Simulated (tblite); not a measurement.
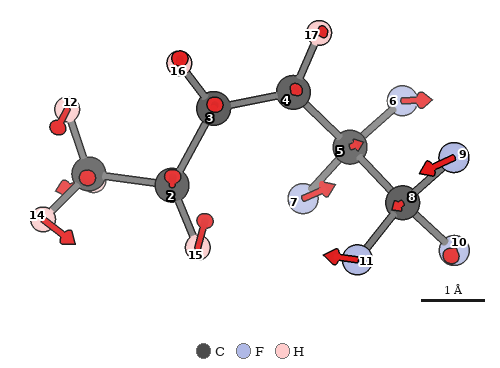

A relaxation of C₆H₆F₅ (charge +1). The starting structure is drawn; red arrows show the displacements, at their true length. The two geometries are superimposed by the best rigid fit.

The picture is a ball-and-stick view, seen at a tilt.

The calculation used tblite, GFN2-xTB geometry optimisation, gas phase. 

Atoms of which element are displaced furthest, and by how much?

Answer. Hydrogen: up to 1.31 Å, against 0.73 Å for fluorine.

Describe the change and its energy.

Answer. The atom that moves furthest after the best rigid fit is an H atom (1.31 Å). By element the largest moves are H 1.31 Å, F 0.73 Å, C 0.52 Å. Among the contacts that change: C–F 1.403 → 1.309 Å, C–C 1.507 → 1.593 Å, C–C 1.505 → 1.425 Å, C–F 1.401 → 1.336 Å. Bond angles that change, for instance: H–C–H 110.9° → 99.3°, C–C–H 107.1° → 115.1°, C–C–C 116.3° → 123.2°. Among other motions, groups turn about C–C by about 55°. Over 135 geometry steps the energy falls by 87.8 kJ/mol. The run took 0.9 s on 2 threads of Intel(R) Xeon(R) Platinum 8488C, on a shared host.
